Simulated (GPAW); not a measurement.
Run report: C$_{2}$H$_{6}$Sn, property calculation

- system: C$_{2}$H$_{6}$Sn
- method: PBE/real-space grid, scalar-relativistic datasets (GPAW 26.7.0)

The geometry comes from this level: GFN2-xTB.

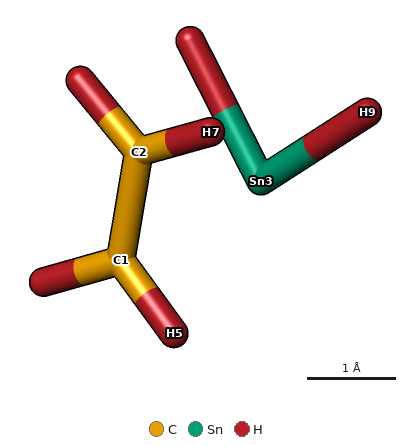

*The structure as given in the input (stick view, seen at a tilt; atoms are numbered from 1 in the order of the input). Sticks mark near contacts.*

Input (molecule.py)
```python
import numpy as np
from ase.io import read
from ase.units import Debye
from gpaw import GPAW

# Geometry
molecule = read("molecule.xyz")
molecule.center(vacuum=4.5)

# Calculator
gpaw_calc = GPAW(mode="fd",
                 xc="PBE",
                 h=0.18,
                 symmetry="off",
                 maxiter=100,
                 txt="molecule.txt")
molecule.calc = gpaw_calc

energy = molecule.get_potential_energy()
print(f"Energy: {energy:.5f} eV")
forces = molecule.get_forces()
print("Forces (eV/Ang)")
for symbol, f in zip(molecule.symbols, forces):
    print(f'{symbol:2} {f[0]:9.4f} {f[1]:9.4f} {f[2]:9.4f}')
dipole = molecule.get_dipole_moment() / Debye
print(f"Dipole                  {np.linalg.norm(dipole):.3f} D")
homo, lumo = gpaw_calc.get_homo_lumo()
print(f"HOMO = {homo:.3f} eV")
print(f"LUMO = {lumo:.3f} eV")
print(f"Gap: {lumo - homo:.3f} eV")
```

File molecule.xyz
```
9

C     -0.599830     0.533270    -0.930800
C      0.640980     0.618430    -0.448890
Sn    -0.854380    -1.263370     1.120680
H     -0.842280    -0.123310    -1.751290
H     -1.368800     1.227780    -0.634240
H      1.435180    -0.004170    -0.819140
H      0.908920     1.345560     0.296610
H      0.709440    -2.084970     0.825520
H     -0.029230    -0.249220     2.341560
```

Hardware: 1 thread of AMD EPYC (Zen 3), 192 GiB of memory available, shared host.

Run as:
```bash
OMP_NUM_THREADS=1 python molecule.py
```

Output
```
Energy: -41.13751 eV
Forces (eV/Ang)
C    -0.7541   -0.2339   -0.1029
C     0.7266    0.0144    0.3347
Sn    0.2092    0.2149   -0.1790
H    -0.1225   -0.3383   -0.3003
H    -0.3659    0.2621    0.1819
H     0.3923   -0.3386   -0.1657
H     0.1194    0.3388    0.3958
H    -0.0746   -0.0229   -0.1370
H    -0.1041    0.1045   -0.0265
Dipole                  2.117 D
HOMO = -5.383 eV
LUMO = -2.361 eV
Gap: 3.022 eV
```

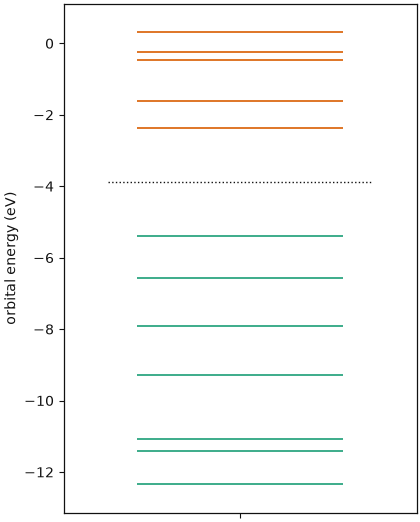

*Orbital energies near the frontier; the dotted line parts filled from empty levels, and levels within 0.02 eV of each other stand side by side.*

Highest filled −5.38 eV, lowest empty −2.36 eV, 3.02 eV apart.

Key numbers

```tsv
quantity	value
outcome	converged
energy relative to the program's reference atoms	−41.1375 eV
largest force	0.800 eV/Å
HOMO	−5.38 eV
LUMO	−2.36 eV
dipole moment	2.12 D
wall time	54 s
peak memory	0.85 GiB
```
